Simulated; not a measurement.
# Scatterers in a linear Se chain, part 2 of 4

Wanted: T(E), conductance and thermopower of the chain with each of a few defects.

DFT LDA, plane waves, PAW; relaxation of a chain's period (the session's first sound run).

So far. Step 2 (Relaxing the period): The cell's length comes to 2.336 Å with no moment.

**3. The perfect wire**

This step: DFT LDA, plane waves, PAW; channels and complex bands of a perfect chain.

At the relaxed period the Bloch states of the perfect chain are found at each energy: those that move forward count the open channels, and those that decay describe how a disturbance dies away inside the wire itself. An energy step of 0.035 eV is under the 0.039 eV that the program asks for its thermal average at 300 K.

The input, input.yaml:

```yaml
crystal:
  lattice:
    - [7.5, 0.0, 0.0]
    - [0.0, 7.5, 0.0]
    - [0.0, 0.0, 2.335727853]
  atoms:
    - { symbol: Se, position: [0.5, 0.5, 0.0] }
kpoints:
  mp_grid: { grid: [1, 1, 35] }
scf:
  occupations: { method: fermi_dirac, width: 0.05 }
hamiltonian:
  xc: lda
output:
  transmission:
    e_range: [-2, 2]
    de: 0.035
    kmesh: [1, 1]
    reduced_basis: true
    leads: [[0, 0]]
```

The run is started by

```
dft run input.yaml --threads 4 --pin off --max-ram 8192MiB --backend cpu --events-out ev --progress --plain --runs-dir out
```

Numbers of over 12 decimals in the logs are rounded to 6 here.

Output:

```text
[...]
Crystal: 1 atoms, lattice volume = 131.385 Å³
Basis set: ecut = 420 eV, 2535 PW (Γ)
Bands: 12, of which v1, the nominal top of the filled ones, is band 8 counted from 1 (7 counted from 0)
Symmetry: 16 space group operations
[...]
k-points: 18 of 35
[...]
SCF iter   1: F=—  HF=-5382.420880 eV  |F-HF|=—  |Δ(HF+E_count)|=         —  Δρ=3.66e-3  dr2=2.06e-2  ethr=1.77e-3  ⟨swp⟩=5.8  Hψ=1303  notcnv=0
[...]
SCF iter   6: F=-5382.416180 eV  HF=-5382.416180 eV  |F-HF|=6.31e-10  |Δ(HF+E_count)|=  9.84e-10  Δρ=3.14e-7  dr2=1.07e-10  ethr=7.84e-12  ⟨swp⟩=1.3  Hψ=728  notcnv=0
SCF 1 converged in 6 iterations: F = -5382.416180 eV  dr2 = 1.07e-10
[...]
transmission: 3 of 18 steps passed
transmission: 6 of 18 steps passed
[...]
transmission: 18 of 18 steps passed
SCF converged after 6 iterations
Free energy (F): -5382.416180 eV
[...]
Internal energy: -5382.409806 eV  (E = F + TS)
E sigma→0 (E₀):  -5382.412993 eV
Entropy (-TS):   -0.006374 eV (-6.374 meV/atom)
Fermi energy:    -3.082373 eV
[...]
--- Band table (eV; the first three rows and the last of 18) ---
  k-point 0: bands = [... 4 lower, -51.1087, -18.1505, -6.3510, -6.3510, 0.8704, 2.6859, 3.7141, 4.1945]
  k-point 1: bands = [... 4 lower, -51.1086, -18.1290, -6.3300, -6.3300, 0.8919, 2.7082, 3.7363, 4.2163]
  k-point 2: bands = [... 4 lower, -51.1085, -18.0646, -6.2674, -6.2674, 0.9558, 2.7752, 3.8027, 4.2818]
  k-point 17: bands = [... 4 lower, -51.1033, -12.6862, -9.8156, -2.0851, -2.0851, 4.3718, 4.3718, 7.3319]
--- Transmission ---
  basis      : 497 plane waves across, 3 finite elements along
  points     : 1, standing for a mesh of 1 x 1
  filling    : by the input's occupations and mesh, since the crystals that have channels conduct as metals do. If one of these is a semiconductor, that mesh has misplaced its level
  energies   : 115 from -2.000000 to 1.990000 eV about the Fermi level, 0.035000 eV apart; the leads are filled to 0.000000 eV, and channels, transmission and decay are at -0.005000 eV
  crystal 0  : Se1, at the sites [0, 0], period 2.3357 Å: whole cells are its period
    offset         : up to 0.0000 Å between an atom of the period and one for which it stands
    filled         : 4.9 meV over the level at which it is neutral
    channels       : 3.000000e0 a spin
    conductance    : 4.1323e14 S/m² at 300 K; may be off by some 0.0 % by where its bands' edges are placed, 0.0 % from the distance to neutral
```

The job ended after 8.4 s (4 threads of Arm Neoverse V1, shared host; peak memory 0.41 GiB; 24 s of CPU time).

Numbers from this step:

- energy at zero smearing: -5382.4130 eV
- channels at the energy nearest the Fermi level, one spin: 3
- conductance of the lead as this run defines it: 3.000 G₀
- band gap: 0 eV

Table of open channels of the lead, one spin by energy, zero at the Fermi level:

```csv
energy (eV),"open channels of the lead, one spin"
-2.000,3
-1.790,3
-1.615,3
-1.405,3
-1.195,3
-0.985,3
-0.810,3
-0.600,3
-0.390,3
-0.215,3
-0.005,3
0.205,3
0.415,3
0.590,3
0.800,3
1.010,3
1.185,1
1.395,1
1.605,1
1.815,1
```

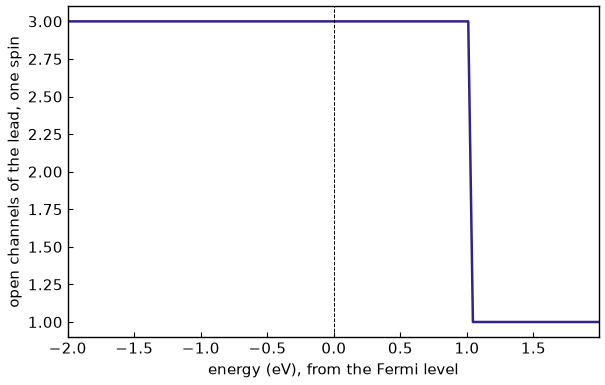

Open channels of the lead, one spin, plotted against energy.

The slowest values at each energy, most degenerate partners merged, listed up to 1.5 1/Å. Table of Im kz of the slowest decaying states by energy, zero at the Fermi level:

```csv
energy (eV),decay 1 (Å⁻¹),decay 2 (Å⁻¹),decay 3 (Å⁻¹),decay 4 (Å⁻¹)
-2.000,1.26,1.43,-,-
-1.510,1.21,1.39,1.49,-
-0.985,1.15,1.34,1.44,1.47
-0.495,1.09,1.29,1.39,1.43
-0.005,1.03,1.24,1.35,1.38
0.485,0.961,1.18,1.30,1.34
1.010,0.886,1.12,1.24,1.29
1.500,0.184,0.809,1.06,1.19
```

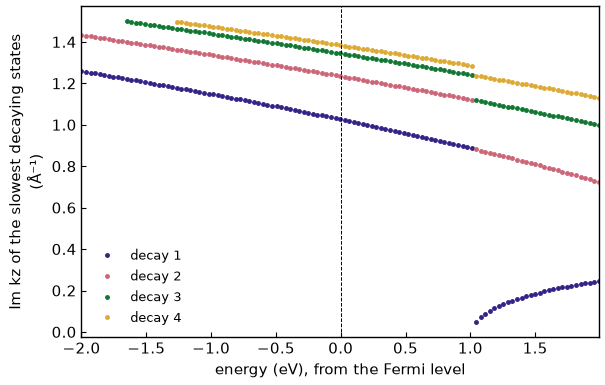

Im kz of the slowest decaying states, plotted against energy.

By hand: the program gives 4.1323 × 10^14 S/m² over the cell's cross-section of 56.25 Å² = 5.625 × 10^-19 m², so one cell conducts 2.324 × 10^-4 S. Divided by G0 = 2e²/h = 7.748 × 10^-5 S this is 3.00 G0, a resistance of 4.30 kΩ.

At the computed energy nearest the Fermi level there are 3 channels a spin, and the thermal average gives 3.00 G₀.

**4. Relaxation of the scattering region**

This step: DFT LDA, plane waves, PAW; relaxation of a junction in a chain, ends held.

System of this step: linear Se chain, Li placed at the side, top site. The cell holds 15 atoms: 14 Se and 1 Li. Cell: a = 7.500 Å, b = 7.500 Å, c = 32.700 Å, α = 90.0°, β = 90.0°, γ = 90.0°. Regions: held atoms, 8 atoms (8 Se); free atoms, 7 atoms (6 Se and 1 Li). Vacuum lies along a and b. The structure's axis is c.

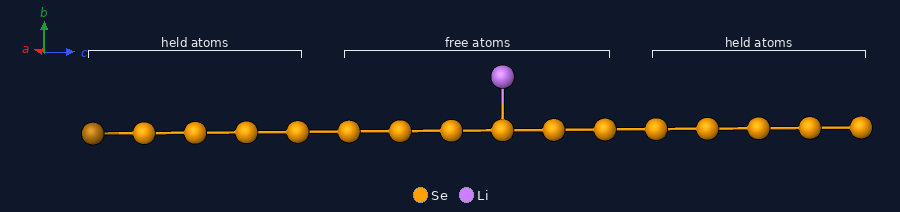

The cell of this step (selenium orange, lithium purple). Some periodic images of atoms are drawn too.

7 atoms at the defect are free to relax, while 8 stay where the perfect chain has them, so that the ends still repeat as a lead.

The input, input.yaml:

```yaml
crystal:
  lattice:
    - [7.5, 0.0, 0.0]
    - [0.0, 7.5, 0.0]
    - [0.0, 0.0, 32.7001899415]
  atoms:
    - { symbol: Se, position: [0.5, 0.5, 0.0] }
    - { symbol: Se, position: [0.5, 0.5, 0.071428571] }
    - { symbol: Se, position: [0.5, 0.5, 0.142857143] }
    - { symbol: Se, position: [0.5, 0.5, 0.214285714] }
    - { symbol: Se, position: [0.5, 0.5, 0.285714286] }
    - { symbol: Se, position: [0.5, 0.5, 0.357142857] }
    - { symbol: Se, position: [0.5, 0.5, 0.428571429] }
    - { symbol: Se, position: [0.5, 0.5, 0.5] }
    - { symbol: Se, position: [0.5, 0.5, 0.571428571] }
    - { symbol: Se, position: [0.5, 0.5, 0.642857143] }
    - { symbol: Se, position: [0.5, 0.5, 0.714285714] }
    - { symbol: Se, position: [0.5, 0.5, 0.785714286] }
    - { symbol: Se, position: [0.5, 0.5, 0.857142857] }
    - { symbol: Se, position: [0.5, 0.5, 0.928571429] }
    - { symbol: Li, position: [0.5, 0.820746667, 0.5] }
kpoints:
  mp_grid: { grid: [1, 1, 2] }
scf:
  occupations: { method: fermi_dirac, width: 0.05 }
hamiltonian:
  xc: lda
relax:
  constraints: [{ sites: [0, 1, 2, 3, 10, 11, 12, 13] }]
  f_tol: 0.03
  max_steps: 40
```

Output:

```text
Warning: crystal.symmetry: narrowed to the stabiliser of the relax constraints — unitary ops 4 → 2; lowered at sites 4, 10 (the operations that carried what is held of a site onto what its image site leaves free; the constrained walk keeps no symmetry that its constraints do not admit)
[...]
Crystal: 15 atoms, lattice volume = 1839.386 Å³
Basis set: ecut = 420 eV, 35973 PW (Γ)
Bands: 137, of which v1, the nominal top of the filled ones, is band 114 counted from 1 (113 counted from 0)
Symmetry: 2 space group operations
k-points: 2
[...]
SCF iter   1: F=—  HF=-75556.715232 eV  |F-HF|=—  |Δ(HF+E_count)|=         —  Δρ=4.87e-3  dr2=7.04e0  ethr=1.77e-3  ⟨swp⟩=6.5  Hψ=1101  notcnv=0  defer=5
[...]
SCF iter   7: F=-75556.378162 eV  HF=-75556.378172 eV  |F-HF|=1.02e-5  |Δ(HF+E_count)|=   8.26e-6  Δρ=1.58e-5  dr2=1.20e-5  ethr=9.91e-9  ⟨swp⟩=4.0  Hψ=969  notcnv=0
SCF 1 converged in 7 iterations: F = -75556.378162 eV  dr2 = 1.20e-5
[...]
relax step   1: F+E_penalty+E_count = -75556.37816229 eV  Δ(F+E_penalty+E_count) = +0.000e0 eV  max|allowed force component| = 7.651e-1 eV/Å  Δτ_max = 0.0000 Å  (7 SCF iters, dr2 threshold 2.25e-5 eV, accepted)
[...]
SCF iter   6: F=-75556.498752 eV  HF=-75556.498769 eV  |F-HF|=1.64e-5  |Δ(HF+E_count)|=   3.88e-5  Δρ=1.88e-5  dr2=1.95e-5  ethr=1.61e-8  ⟨swp⟩=3.0  Hψ=1053  notcnv=0
SCF 2 converged in 6 iterations: F = -75556.498752 eV  dr2 = 1.95e-5
[...]
relax step   2: F+E_penalty+E_count = -75556.49875224 eV  Δ(F+E_penalty+E_count) = -1.206e-1 eV  max|allowed force component| = 4.599e-1 eV/Å  Δτ_max = 0.1743 Å  (6 SCF iters, dr2 threshold 3.66e-5 eV, accepted)
[...]
SCF iter   1: F=—  HF=-75556.739554 eV  |F-HF|=—  |Δ(HF+E_count)|=         —  Δρ=2.49e-3  dr2=5.47e-1  ethr=1.67e-4  ⟨swp⟩=1.0  Hψ=957  notcnv=0  defer=14
eigensolver tolerance schedule calibrated: the retry pair's looser diagonalisation under-reported the residual by θ = 0.31 (0.24/decade); ethr = c·dr2/N_el runs at the constant in force after the calibration composes with the one it found (an armed cap, an earlier calibration), c = 1.7e-2
[...]
SCF iter   2: F=—  HF=-75556.717120 eV  |F-HF|=—  |Δ(HF+E_count)|=   2.24e-2  Δρ=9.65e-4  dr2=2.11e-2  ethr=4.09e-5  ⟨swp⟩=3.0  Hψ=395  notcnv=0  defer=14
[...]
SCF iter   6: F=-75556.712302 eV  HF=-75556.712312 eV  |F-HF|=1.03e-5  |Δ(HF+E_count)|=   2.31e-5  Δρ=1.59e-5  dr2=1.23e-5  ethr=9.87e-10  ⟨swp⟩=2.0  Hψ=993  notcnv=0
SCF 3 converged in 6 iterations: F = -75556.712302 eV  dr2 = 1.23e-5
relax step   3: F+E_penalty+E_count = -75556.71230213 eV  Δ(F+E_penalty+E_count) = -2.135e-1 eV  max|allowed force component| = 9.994e-1 eV/Å  Δτ_max = 0.1956 Å  (6 SCF iters, dr2 threshold 1.32e-5 eV, accepted)
[... from here on, the SCF cycles and remarks between the steps are left out ...]
relax step   4: F+E_penalty+E_count = -75557.07097154 eV  Δ(F+E_penalty+E_count) = -3.587e-1 eV  max|allowed force component| = 6.863e-1 eV/Å  Δτ_max = 0.1948 Å  (5 SCF iters, dr2 threshold 1.00e-4 eV, accepted)
relax step   5: F+E_penalty+E_count = -75557.30782502 eV  Δ(F+E_penalty+E_count) = -2.369e-1 eV  max|allowed force component| = 3.305e-1 eV/Å  Δτ_max = 0.1949 Å  (5 SCF iters, dr2 threshold 1.00e-4 eV, accepted)
relax step   6: F+E_penalty+E_count = -75557.36223672 eV  Δ(F+E_penalty+E_count) = -5.441e-2 eV  max|allowed force component| = 1.588e-1 eV/Å  Δτ_max = 0.1916 Å  (5 SCF iters, dr2 threshold 2.53e-5 eV, accepted)
relax step   7: F+E_penalty+E_count = -75557.37440100 eV  Δ(F+E_penalty+E_count) = -1.216e-2 eV  max|allowed force component| = 1.692e-1 eV/Å  Δτ_max = 0.1653 Å  (5 SCF iters, dr2 threshold 5.83e-6 eV, accepted)
relax step   8: F+E_penalty+E_count = -75557.38238054 eV  Δ(F+E_penalty+E_count) = -7.980e-3 eV  max|allowed force component| = 1.157e-1 eV/Å  Δτ_max = 0.1822 Å  (5 SCF iters, dr2 threshold 6.61e-6 eV, accepted)
relax step   9: F+E_penalty+E_count = -75557.39213499 eV  Δ(F+E_penalty+E_count) = -9.754e-3 eV  max|allowed force component| = 1.275e-1 eV/Å  Δτ_max = 0.1939 Å  (6 SCF iters, dr2 threshold 6.27e-6 eV, accepted)
relax step  10: F+E_penalty+E_count = -75557.40461563 eV  Δ(F+E_penalty+E_count) = -1.248e-2 eV  max|allowed force component| = 1.977e-1 eV/Å  Δτ_max = 0.1951 Å  (6 SCF iters, dr2 threshold 7.61e-6 eV, accepted)
relax step  11: F+E_penalty+E_count = -75557.41461456 eV  Δ(F+E_penalty+E_count) = -9.999e-3 eV  max|allowed force component| = 2.680e-1 eV/Å  Δτ_max = 0.1927 Å  (5 SCF iters, dr2 threshold 3.91e-5 eV, accepted)
relax step  12: F+E_penalty+E_count = -75557.42576640 eV  Δ(F+E_penalty+E_count) = -1.115e-2 eV  max|allowed force component| = 1.271e-1 eV/Å  Δτ_max = 0.1315 Å  (5 SCF iters, dr2 threshold 7.18e-5 eV, accepted)
relax step  13: F+E_penalty+E_count = -75557.43144924 eV  Δ(F+E_penalty+E_count) = -5.683e-3 eV  max|allowed force component| = 5.502e-2 eV/Å  Δτ_max = 0.0707 Å  (5 SCF iters, dr2 threshold 3.63e-6 eV, accepted)
relax step  14: F+E_penalty+E_count = -75557.44009114 eV  Δ(F+E_penalty+E_count) = -8.642e-3 eV  max|allowed force component| = 1.133e-1 eV/Å  Δτ_max = 0.1781 Å  (7 SCF iters, accepted)
relax step  15: F+E_penalty+E_count = -75557.45378263 eV  Δ(F+E_penalty+E_count) = -1.369e-2 eV  max|allowed force component| = 1.877e-1 eV/Å  Δτ_max = 0.1963 Å  (6 SCF iters, dr2 threshold 2.40e-6 eV, accepted)
relax step  16: F+E_penalty+E_count = -75557.48854330 eV  Δ(F+E_penalty+E_count) = -3.476e-2 eV  max|allowed force component| = 1.654e-1 eV/Å  Δτ_max = 0.1922 Å  (5 SCF iters, dr2 threshold 3.52e-5 eV, accepted)
relax step  17: F+E_penalty+E_count = -75557.54019999 eV  Δ(F+E_penalty+E_count) = -5.166e-2 eV  max|allowed force component| = 1.455e-1 eV/Å  Δτ_max = 0.1947 Å  (5 SCF iters, dr2 threshold 2.12e-5 eV, accepted)
relax step  18: F+E_penalty+E_count = -75557.58590415 eV  Δ(F+E_penalty+E_count) = -4.570e-2 eV  max|allowed force component| = 1.301e-1 eV/Å  Δτ_max = 0.1951 Å  (5 SCF iters, dr2 threshold 1.64e-5 eV, accepted)
relax step  19: F+E_penalty+E_count = -75557.61278311 eV  Δ(F+E_penalty+E_count) = -2.688e-2 eV  max|allowed force component| = 2.445e-1 eV/Å  Δτ_max = 0.1910 Å  (5 SCF iters, dr2 threshold 1.31e-5 eV, accepted)
relax step  20: F+E_penalty+E_count = -75557.63767429 eV  Δ(F+E_penalty+E_count) = -2.489e-2 eV  max|allowed force component| = 1.070e-1 eV/Å  Δτ_max = 0.2000 Å  (5 SCF iters, dr2 threshold 4.78e-5 eV, accepted)
relax step  21: F+E_penalty+E_count = -75557.61893669 eV  Δ(F+E_penalty+E_count) = +1.874e-2 eV  max|allowed force component| = 3.808e-1 eV/Å  Δτ_max = 0.1253 Å  (6 SCF iters, dr2 threshold 2.19e-6 eV, rejected (line search))
relax step  22: F+E_penalty+E_count = -75557.64274176 eV  Δ(F+E_penalty+E_count) = -5.067e-3 eV  max|allowed force component| = 6.495e-2 eV/Å  Δτ_max = 0.0607 Å  (7 SCF iters, accepted)
relax step  23: F+E_penalty+E_count = -75557.64579381 eV  Δ(F+E_penalty+E_count) = -3.052e-3 eV  max|allowed force component| = 4.488e-2 eV/Å  Δτ_max = 0.1000 Å  (7 SCF iters, accepted)
relax step  24: F+E_penalty+E_count = -75557.65031803 eV  Δ(F+E_penalty+E_count) = -4.524e-3 eV  max|allowed force component| = 4.545e-2 eV/Å  Δτ_max = 0.1459 Å  (7 SCF iters, accepted)
relax step  25: F+E_penalty+E_count = -75557.65432992 eV  Δ(F+E_penalty+E_count) = -4.012e-3 eV  max|allowed force component| = 1.534e-2 eV/Å  Δτ_max = 0.1958 Å  (7 SCF iters, dr2 threshold 9.86e-7 eV, accepted)
relax step  26: F+E_penalty+E_count = -75557.65432996 eV  Δ(F+E_penalty+E_count) = -4.229e-8 eV  max|allowed force component| = 1.531e-2 eV/Å  Δτ_max = 0.0000 Å  (2 SCF iters, accepted)
relax step  27: F+E_penalty+E_count = -75557.65664389 eV  Δ(F+E_penalty+E_count) = -2.314e-3 eV  max|allowed force component| = 2.200e-2 eV/Å  Δτ_max = 0.1962 Å  (8 SCF iters, accepted)
relax step  28: F+E_penalty+E_count = -75557.65782165 eV  Δ(F+E_penalty+E_count) = -1.178e-3 eV  max|allowed force component| = 2.940e-2 eV/Å  Δτ_max = 0.1956 Å  (8 SCF iters, accepted)
relax step  29: F+E_penalty+E_count = -75557.65848900 eV  Δ(F+E_penalty+E_count) = -6.673e-4 eV  max|allowed force component| = 4.568e-2 eV/Å  Δτ_max = 0.1950 Å  (8 SCF iters, accepted)
relax step  30: F+E_penalty+E_count = -75557.65868668 eV  Δ(F+E_penalty+E_count) = -1.977e-4 eV  max|allowed force component| = 9.181e-2 eV/Å  Δτ_max = 0.1931 Å  (7 SCF iters, dr2 threshold 2.09e-6 eV, accepted)
relax step  31: F+E_penalty+E_count = -75557.66231382 eV  Δ(F+E_penalty+E_count) = -3.627e-3 eV  max|allowed force component| = 7.719e-2 eV/Å  Δτ_max = 0.1905 Å  (6 SCF iters, dr2 threshold 8.43e-6 eV, accepted)
relax step  32: F+E_penalty+E_count = -75557.67111070 eV  Δ(F+E_penalty+E_count) = -8.797e-3 eV  max|allowed force component| = 1.013e-1 eV/Å  Δτ_max = 0.1953 Å  (8 SCF iters, dr2 threshold 4.21e-6 eV, accepted)
relax step  33: F+E_penalty+E_count = -75557.68609705 eV  Δ(F+E_penalty+E_count) = -1.499e-2 eV  max|allowed force component| = 1.042e-1 eV/Å  Δτ_max = 0.1928 Å  (7 SCF iters, dr2 threshold 7.25e-6 eV, accepted)
relax step  34: F+E_penalty+E_count = -75557.70564301 eV  Δ(F+E_penalty+E_count) = -1.955e-2 eV  max|allowed force component| = 1.041e-1 eV/Å  Δτ_max = 0.1950 Å  (7 SCF iters, dr2 threshold 1.08e-5 eV, accepted)
relax step  35: F+E_penalty+E_count = -75557.72278067 eV  Δ(F+E_penalty+E_count) = -1.714e-2 eV  max|allowed force component| = 1.621e-1 eV/Å  Δτ_max = 0.1953 Å  (7 SCF iters, dr2 threshold 1.08e-5 eV, accepted)
relax step  36: F+E_penalty+E_count = -75557.73776526 eV  Δ(F+E_penalty+E_count) = -1.498e-2 eV  max|allowed force component| = 2.301e-1 eV/Å  Δτ_max = 0.1930 Å  (7 SCF iters, dr2 threshold 2.63e-5 eV, accepted)
relax step  37: F+E_penalty+E_count = -75557.75430901 eV  Δ(F+E_penalty+E_count) = -1.654e-2 eV  max|allowed force component| = 1.630e-1 eV/Å  Δτ_max = 0.1956 Å  (6 SCF iters, dr2 threshold 5.30e-5 eV, accepted)
relax step  38: F+E_penalty+E_count = -75557.76101416 eV  Δ(F+E_penalty+E_count) = -6.705e-3 eV  max|allowed force component| = 6.499e-2 eV/Å  Δτ_max = 0.0959 Å  (6 SCF iters, dr2 threshold 1.33e-5 eV, accepted)
relax step  39: F+E_penalty+E_count = -75557.75763577 eV  Δ(F+E_penalty+E_count) = +3.378e-3 eV  max|allowed force component| = 1.120e-1 eV/Å  Δτ_max = 0.1735 Å  (9 SCF iters, rejected (line search))
SCF iter   1: F=—  HF=-75557.767401 eV  |F-HF|=—  |Δ(HF+E_count)|=         —  Δρ=9.30e-4  dr2=1.51e-2  ethr=6.04e-5  ⟨swp⟩=4.0  Hψ=519  notcnv=0  defer=25
[...]
SCF iter   8: F=-75557.762661 eV  HF=-75557.762661 eV  |F-HF|=6.97e-8  |Δ(HF+E_count)|=   7.11e-8  Δρ=1.17e-6  dr2=8.37e-8  ethr=4.41e-11  ⟨swp⟩=4.0  Hψ=936  notcnv=0
SCF 40 converged in 8 iterations: F = -75557.762661 eV  dr2 = 8.37e-8
relax step  40: F+E_penalty+E_count = -75557.76266118 eV  Δ(F+E_penalty+E_count) = -1.647e-3 eV  max|allowed force component| = 2.923e-2 eV/Å  Δτ_max = 0.0845 Å  (8 SCF iters, accepted)
SCF converged after 8 iterations
Free energy (F): -75557.762661 eV
[...]
Internal energy: -75557.638303 eV  (E = F + TS)
E sigma→0 (E₀):  -75557.700482 eV
Entropy (-TS):   -0.124358 eV (-8.291 meV/atom)
Fermi energy:    -2.719058 eV
[...]
--- Forces (eV/Å), atoms counted from 1 ---
  atom   1  Se     0.00000000     0.04965491    -0.76906948
  atom   2  Se     0.00000000     0.07537268     0.90892568
  atom   3  Se     0.00000000    -0.04737634    -1.23562683
  atom   4  Se     0.00000000    -0.01631392     1.17282096
  atom   5  Se     0.00000000     0.00653455    -0.02922526
  atom   6  Se     0.00000000    -0.00203608     0.00578348
  atom   7  Se     0.00000000    -0.00314022     0.00727684
  atom   8  Se     0.00000000     0.00109455    -0.01012332
  atom   9  Se     0.00000000     0.00523521     0.00205419
  atom  10  Se     0.00000000    -0.00006128    -0.00876743
  atom  11  Se     0.00000000     0.11653013    -1.19926046
  atom  12  Se     0.00000000    -0.13119123     1.23896843
  atom  13  Se     0.00000000     0.09385379    -0.85930585
  atom  14  Se     0.00000000    -0.14681460     0.77428468
  atom  15  Li     0.00000000    -0.00133421     0.00122202
  max |Σ_I F_I| component: 4.24e-5 eV/Å
--- Relaxed structure (40 steps of the walk, 38 accepted, 0 SCFs on fresh bases) ---
  F+E_penalty+E_count = -75557.76266118 eV   max|allowed force component| = 2.923e-2 eV/Å
  atoms:
    - { symbol: Se, position: [0.5, 0.5, 0.0] }
    - { symbol: Se, position: [0.5, 0.5, 0.071428571] }
    - { symbol: Se, position: [0.5, 0.5, 0.142857143] }
    - { symbol: Se, position: [0.5, 0.5, 0.214286] }
    - { symbol: Se, position: [0.5, 0.572960, 0.284836] }
    - { symbol: Se, position: [0.5, 0.314239, 0.326497] }
    - { symbol: Se, position: [0.5, 0.332594, 0.395640] }
    - { symbol: Se, position: [0.5, 0.331596, 0.539306] }
    - { symbol: Se, position: [0.5, 0.535385, 0.590919] }
    - { symbol: Se, position: [0.5, 0.354922, 0.650896] }
    - { symbol: Se, position: [0.5, 0.5, 0.714285714] }
    - { symbol: Se, position: [0.5, 0.5, 0.785714] }
    - { symbol: Se, position: [0.5, 0.5, 0.857143] }
    - { symbol: Se, position: [0.5, 0.5, 0.928571] }
    - { symbol: Li, position: [0.5, 0.461076, 0.467924] }
```

Run time: 6.4 min. Hardware: 4 threads; peak memory 2.4 GiB.

(Continued in part 3 of 4.)

[Logs are printed without paths, hosts, clocks, repeated set-up lines and the standing remarks that a program may print on its own settings, such as how far it seeks lower states.]

[Hosts, paths, dates, database ids (printed as entryN), source tags and the programs' standing remarks are cut or masked in the printed files.]
